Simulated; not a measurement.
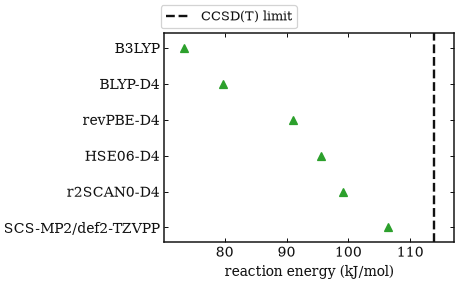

Electronic reaction energy of C₂H₇InO (OC[CH2][InH2]) + HF (F) → CH₄FIn (F[CH2][InH2]) + CH₄O (CO) (SMILES in brackets) at several levels (functionals in def2-TZVPP unless a basis is named), isolated molecules at PBE0-D4 triple-zeta geometries, minima by their frequencies, no zero-point or thermal terms. The line is frozen-core CCSD(T) at the basis limit (MP2 extrapolated from triple and quadruple zeta, plus CCSD(T) less MP2 in a smaller set). No dispersion term is added to B3LYP. The distance of SCS-MP2/def2-TZVPP to the limit includes basis error. Core potentials past Kr. The limit lies 6.8 kJ/mol from CCSD(T)/def2-TZVPP, so the line itself is uncertain by a part of that.

### Which level comes closest to the line (CCSD(T) limit), and which misses most?

Closest SCS-MP2/def2-TZVPP (106.4 kJ/mol), against 113.9 kJ/mol; farthest B3LYP (73.4 kJ/mol).

### Give the values.

| level | kJ/mol | less CCSD(T) limit |
| --- | --- | --- |
| B3LYP | 73.4 | −40.4 |
| BLYP-D4 | 79.7 | −34.1 |
| revPBE-D4 | 91.1 | −22.7 |
| HSE06-D4 | 95.5 | −18.3 |
| r2SCAN0-D4 | 99.1 | −14.7 |
| SCS-MP2/def2-TZVPP | 106.4 | −7.5 |
| CCSD(T) limit | 113.9 | 0.0 |

Known limits of this run: outer-core shells are correlated without core-valence functions, which makes the correlated values less sure; spin-orbit coupling is left out, and with In it can shift these values; one conformer of each flexible molecule.
